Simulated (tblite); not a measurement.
## Run report: C5H14N2SSi, geometry relaxation (part 1 of 2)

C5H14N2SSi, SMILES CSC1([Si](C)(N)N)CC1, computed with GFN2-xTB geometry optimisation, gas phase (tblite 0.8.0).

It belongs to a series of runs on one base structure; here: S inserted into a C-C bond.

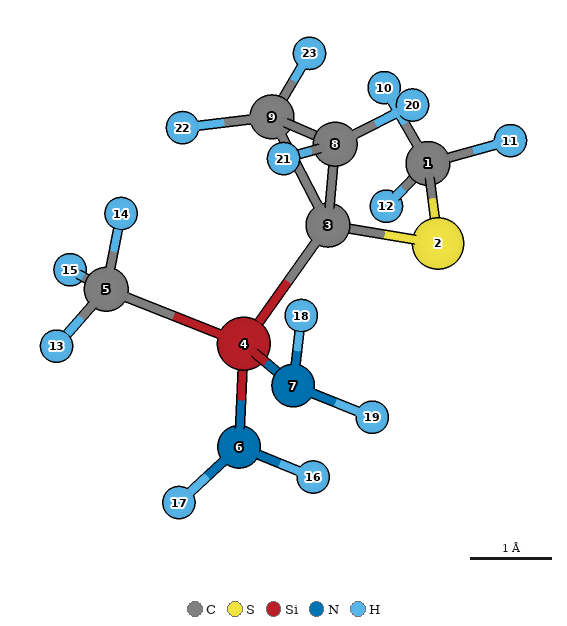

Fig. 1: The input geometry (ball-and-stick view, seen at a tilt; atoms are numbered from 1 in the order of the input). Bond lengths as drawn: C–C 1.51 to 1.52 Å, C–H 1.10 to 1.13 Å, C–S 1.77 to 1.81 Å, C–Si 1.87 to 1.88 Å, H–N 1.02 to 1.06 Å and N–Si 1.77 to 1.78 Å.

### The input
```
{"job": {"kind": "relax", "xc": "GFN2-xTB", "basis": "xTB"}, "charge": 0, "multiplicity": 1}
C      3.118200    -0.870200     0.789700
S      1.722100     0.140600     1.347700
C      0.482700     0.377100     0.100100
Si    -1.295300    -0.149300     0.421900
C     -2.010600    -0.591400    -1.246000
N     -1.426300    -1.507300     1.541900
N     -2.174800     1.309400     0.932500
C      0.509000     1.609100    -0.781300
C      0.989000     0.287700    -1.327800
H      3.312000    -0.777500    -0.286700
H      4.034300    -0.508700     1.299300
H      2.978400    -1.955000     0.991400
H     -3.118100    -0.632700    -1.225000
H     -1.668100     0.240300    -1.925800
H     -1.556700    -1.547500    -1.549300
H     -0.968300    -1.385900     2.472700
H     -2.314500    -2.014800     1.554300
H     -1.908800     2.059200     0.254700
H     -1.831900     1.654200     1.874800
H      1.213400     2.420100    -0.554600
H     -0.463000     1.948000    -1.219700
H      0.301100    -0.339800    -1.949000
H      2.071300     0.261400    -1.505700
```

The first line tells a small driver script what to run in tblite; the rest is the geometry in Å.

Launched with:
```bash
OMP_NUM_THREADS=1 python <driver script> task.json out
```

### Log
```
step      E/eV     max force
  0    -778.58164    2.043
  1    -778.91763    1.049
  2    -779.05429    0.658
  3    -779.10191    0.593
  4    -779.15754    0.461
  5    -779.19220    0.530
  6    -779.23046    0.455
  7    -779.25448    0.336
  8    -779.27901    0.435
  9    -779.30013    0.392
 10    -779.31736    0.295
 11    -779.32928    0.247
 12    -779.33935    0.306
 13    -779.35092    0.338
 14    -779.36522    0.333
 15    -779.38010    0.288
 16    -779.39341    0.295
 17    -779.40545    0.289
 18    -779.41615    0.278
 19    -779.42474    0.194
 20    -779.43162    0.249
 21    -779.43809    0.245
 22    -779.44537    0.261
 23    -779.45310    0.256
 24    -779.46019    0.190
 25    -779.46662    0.235
 26    -779.47285    0.183
 27    -779.47860    0.198
 28    -779.48352    0.152
 29    -779.48777    0.172
 30    -779.49191    0.176
 31    -779.49639    0.190
 32    -779.50099    0.177
 33    -779.50561    0.147
 34    -779.51082    0.196
 35    -779.51829    0.205
 36    -779.52873    0.251
 37    -779.53978    0.242
 38    -779.54844    0.181
 39    -779.55679    0.188
 40    -779.56373    0.186
 41    -779.56796    0.195
 42    -779.57183    0.160
 43    -779.57512    0.111
 44    -779.58098    0.207
 45    -779.58465    0.205
 46    -779.58974    0.141
 47    -779.59357    0.142
 48    -779.59794    0.151
 49    -779.60303    0.195
 50    -779.60837    0.174
 51    -779.61263    0.175
 52    -779.61580    0.140
 53    -779.61946    0.146
 54    -779.62471    0.178
 55    -779.62981    0.202
 56    -779.63385    0.129
 57    -779.63611    0.095
 58    -779.63769    0.084
 59    -779.63940    0.134
 60    -779.64140    0.143
 61    -779.64365    0.111
 62    -779.64573    0.110
 63    -779.64770    0.105
 64    -779.64981    0.124
 65    -779.65209    0.135
 66    -779.65401    0.097
 67    -779.65537    0.077
 68    -779.65642    0.083
 69    -779.65763    0.102
 70    -779.65891    0.090
 71    -779.65988    0.069
 72    -779.66052    0.063
 73    -779.66110    0.067
 74    -779.66168    0.065
 75    -779.66215    0.041
 76    -779.66247    0.039
 77    -779.66274    0.050
 78    -779.66303    0.062
 79    -779.66330    0.046
 80    -779.66351    0.029
 81    -779.66369    0.030
 82    -779.66390    0.049
 83    -779.66420    0.062
 84    -779.66454    0.053
 85    -779.66486    0.040
 86    -779.66513    0.034
 87    -779.66537    0.034
 88    -779.66561    0.039
 89    -779.66586    0.037
 90    -779.66613    0.037
 91    -779.66637    0.034
 92    -779.66654    0.033
 93    -779.66665    0.025
 94    -779.66673    0.020
 95    -779.66681    0.017
 96    -779.66688    0.019
 97    -779.66696    0.021
 98    -779.66703    0.021
 99    -779.66712    0.018
100    -779.66720    0.017
101    -779.66727    0.019
102    -779.66733    0.021
103    -779.66739    0.022
104    -779.66744    0.016
105    -779.66747    0.012
106    -779.66749    0.010
```

### Trajectory as extended XYZ (Å, eV, eV/Å), 10 of the 107 frames kept, from step=0 to step=106
```
23
Properties=species:S:1:pos:R:3:forces:R:3 step=0 energy=-778.58164
C     3.1182   -0.8702    0.7897    0.7380  -0.7430  -0.6430
S     1.7221    0.1406    1.3477    0.4750   0.5450   1.4720
C     0.4827    0.3771    0.1001    0.4510  -0.2420  -1.3120
Si   -1.2953   -0.1493    0.4219   -0.8980  -0.5510   1.7500
C    -2.0106   -0.5914   -1.2460   -0.0800   0.4000  -0.6360
N    -1.4263   -1.5073    1.5419    0.4850   0.7700   0.0970
N    -2.1748    1.3094    0.9325    1.5340   0.7850   0.5260
C     0.5090    1.6091   -0.7813   -0.3880   0.0130  -0.5790
C     0.9890    0.2877   -1.3278   -0.5120   0.0080   0.1340
H     3.3120   -0.7775   -0.2867   -0.2230   0.1160   0.2550
H     4.0343   -0.5087    1.2993   -0.7570  -0.1700  -0.0620
H     2.9784   -1.9550    0.9914   -0.0980   0.7670   0.1010
H    -3.1181   -0.6327   -1.2250    0.9340  -0.1000  -0.2380
H    -1.6681    0.2403   -1.9258   -0.7880  -1.1560   0.3170
H    -1.5567   -1.5475   -1.5493   -0.6180   0.4780  -0.2260
H    -0.9683   -1.3859    2.4727   -0.8990  -0.3190  -1.2010
H    -2.3145   -2.0148    1.5543    0.7150   0.4570   0.3150
H    -1.9088    2.0592    0.2547   -0.6510  -0.5660   0.9280
H    -1.8319    1.6542    1.8748   -0.7110  -0.4730  -1.3990
H     1.2134    2.4201   -0.5546   -0.2770  -0.5400  -0.3130
H    -0.4630    1.9480   -1.2197    0.9570  -0.0350   0.6730
H     0.3011   -0.3398   -1.9490    1.2930   0.9790   0.1100
H     2.0713    0.2614   -1.5057   -0.6840  -0.4250  -0.0690
23
Properties=species:S:1:pos:R:3:forces:R:3 step=12 energy=-779.33935
C     3.0905   -0.8435    0.8046   -0.0470   0.0020  -0.0220
S     1.7787    0.2781    1.3912   -0.1070  -0.0350  -0.0500
C     0.5385    0.3145    0.0448    0.1520   0.0920   0.0210
Si   -1.2806   -0.1545    0.4322    0.2410   0.0890  -0.0340
C    -2.0439   -0.6092   -1.2509   -0.0060   0.0190   0.0610
N    -1.3699   -1.4922    1.5181   -0.0060   0.0720  -0.0660
N    -2.0734    1.2949    0.9854   -0.1370  -0.0200   0.0220
C     0.5908    1.5706   -0.7984   -0.0860   0.0630   0.1260
C     1.0428    0.2793   -1.3682    0.0120  -0.0890   0.0570
H     3.2256   -0.7150   -0.2627    0.0590  -0.0280  -0.0020
H     3.9995   -0.5422    1.3186   -0.0720  -0.0660   0.0490
H     2.8449   -1.8790    1.0243   -0.0420   0.0410   0.0580
H    -3.1235   -0.6815   -1.1929   -0.0020  -0.0180   0.0220
H    -1.8059    0.1494   -1.9937   -0.1040  -0.0760   0.0700
H    -1.6613   -1.5580   -1.6161   -0.0550   0.0370   0.0540
H    -0.9760   -1.4017    2.4420    0.0370   0.0430  -0.1080
H    -2.2629   -1.9550    1.5771    0.0340   0.0040   0.0160
H    -2.0928    2.0882    0.3624   -0.0570  -0.0660  -0.0070
H    -1.9188    1.6431    1.9194    0.0490  -0.1740   0.0130
H     1.3229    2.3344   -0.5862    0.0480  -0.0390   0.0540
H    -0.3718    1.9563   -1.0912    0.0430   0.1830  -0.2410
H     0.4405   -0.2159   -2.1117   -0.0130  -0.0440  -0.0110
H     2.1012    0.1658   -1.5381    0.0590   0.0090  -0.0830
23
Properties=species:S:1:pos:R:3:forces:R:3 step=24 energy=-779.46019
C     3.0090   -0.8522    0.8649   -0.0510  -0.0110  -0.0060
S     1.7476    0.3675    1.3646    0.0990  -0.1040   0.1240
C     0.5636    0.3978   -0.0159    0.1090   0.0100  -0.0670
Si   -1.2301   -0.1280    0.3590    0.0060   0.1080   0.1160
C    -2.1216   -0.6362   -1.2270   -0.0190  -0.0230  -0.0080
N    -1.2544   -1.4800    1.4375   -0.0150   0.0650   0.0130
N    -2.1407    1.1937    1.0274   -0.0110   0.0480   0.0570
C     0.7128    1.6353   -0.8651   -0.0010   0.0510  -0.1000
C     1.1160    0.3076   -1.4066   -0.0090   0.0870  -0.1210
H     3.2256   -0.7377   -0.1927    0.0480  -0.0130   0.0760
H     3.9002   -0.6235    1.4470   -0.1360  -0.0630  -0.0150
H     2.6632   -1.8637    1.0657   -0.0160   0.0690   0.0390
H    -3.1798   -0.7355   -1.0262   -0.0800  -0.0200  -0.0220
H    -2.0057    0.0877   -2.0238    0.0160   0.0420  -0.0180
H    -1.7591   -1.5911   -1.5824    0.0120  -0.0750  -0.0650
H    -0.8352   -1.3516    2.3457    0.1040  -0.0190  -0.0510
H    -2.1726   -1.8777    1.5664    0.0640  -0.0740  -0.0050
H    -2.3140    2.0283    0.4897    0.0290  -0.0600  -0.0580
H    -1.9240    1.4627    1.9743    0.0080   0.0170   0.0390
H     1.4987    2.3235   -0.5869    0.0180  -0.0050  -0.0530
H    -0.1614    2.1291   -1.2596   -0.1090  -0.0360   0.0070
H     0.4909   -0.1734   -2.1431   -0.0690   0.0360  -0.0310
H     2.1661    0.1440   -1.6028    0.0040  -0.0330   0.1510
23
Properties=species:S:1:pos:R:3:forces:R:3 step=35 energy=-779.51829
C     2.9130   -0.8981    0.9379   -0.0650   0.0120   0.0060
S     1.7061    0.4050    1.3396    0.0980   0.1090   0.1440
C     0.5546    0.4874   -0.0694    0.0270  -0.0480   0.0080
Si   -1.2245   -0.0779    0.3347   -0.0370  -0.0730  -0.1650
C    -2.1770   -0.6524   -1.2101    0.0230   0.0150   0.0590
N    -1.1157   -1.4398    1.3817    0.1000  -0.1150  -0.0660
N    -2.1719    1.1655    1.0813   -0.0360   0.0100  -0.0270
C     0.7680    1.7025   -0.9379    0.0250  -0.0590  -0.1240
C     1.1318    0.3450   -1.4414    0.0410   0.1310  -0.1500
H     3.2640   -0.7935   -0.0812   -0.0140  -0.0010  -0.0570
H     3.7488   -0.7522    1.6152   -0.0560   0.0130   0.0610
H     2.4686   -1.8732    1.0952   -0.0610  -0.0930  -0.0310
H    -3.2247   -0.7843   -0.9538    0.0810   0.0470  -0.0410
H    -2.1213    0.0689   -2.0205   -0.0110  -0.0560   0.0490
H    -1.8112   -1.6078   -1.5783    0.0210   0.1300   0.0370
H    -0.5693   -1.3562    2.2224    0.0080  -0.0210   0.0300
H    -1.9786   -1.9249    1.5640    0.0580  -0.0310   0.0810
H    -2.4249    1.9781    0.5480   -0.0390   0.1240  -0.0470
H    -1.9233    1.4401    2.0171    0.0270   0.0580   0.0560
H     1.5815    2.3783   -0.7071   -0.0840  -0.0590   0.1240
H    -0.0961    2.2023   -1.3524   -0.0250  -0.0420   0.0000
H     0.5178   -0.0963   -2.2103   -0.0850  -0.1010   0.0310
H     2.1795    0.1107   -1.5648    0.0020   0.0480   0.0210
23
Properties=species:S:1:pos:R:3:forces:R:3 step=47 energy=-779.59357
C     2.7323   -0.9574    1.0235    0.0120   0.0260   0.0100
S     1.7201    0.5302    1.2820   -0.0180   0.0490   0.1110
C     0.5516    0.5287   -0.1125    0.0330   0.0930   0.0190
Si   -1.2024   -0.0598    0.3388    0.0580   0.0280  -0.0050
C    -2.1888   -0.6199   -1.1799    0.0090  -0.0330   0.0020
N    -0.8728   -1.4553    1.2974   -0.0310   0.0030   0.0110
N    -2.1398    1.1853    1.1074   -0.0080  -0.1020   0.0080
C     0.7300    1.7258   -1.0112    0.0110  -0.0130   0.0040
C     1.1406    0.3756   -1.4819   -0.0350  -0.0990   0.0090
H     3.2607   -0.8707    0.0793   -0.0120  -0.0920  -0.0080
H     3.4467   -0.9576    1.8405    0.0330  -0.0070   0.0120
H     2.1320   -1.8610    1.0621   -0.0930   0.0610  -0.0890
H    -3.2231   -0.7953   -0.9100   -0.0190   0.0390   0.0240
H    -2.1774    0.1038   -1.9874    0.0210   0.0350   0.0510
H    -1.7948   -1.5521   -1.5652    0.0350  -0.0310  -0.0390
H    -0.1927   -1.3619    2.0357   -0.0620   0.0000   0.0160
H    -1.6389   -2.0338    1.5990   -0.0110   0.0190   0.0310
H    -2.4923    1.9486    0.5512    0.0280  -0.0360   0.0410
H    -1.8809    1.5190    2.0238    0.0510  -0.0280  -0.0930
H     1.5158    2.4157   -0.7414   -0.0290   0.0750  -0.0560
H    -0.1442    2.1935   -1.4420    0.0160  -0.0280   0.0240
H     0.5230   -0.1266   -2.2080   -0.0330  -0.0260  -0.1030
H     2.1907    0.1523   -1.5911    0.0420   0.0660   0.0200
```

Timing: the GFN2-xTB geometry optimisation behind this (23 atoms in its input) needed 2 s (wall time) on one thread of Arm Neoverse N1, with a peak memory of 0.18 GiB. The host was shared, so the time is rough.
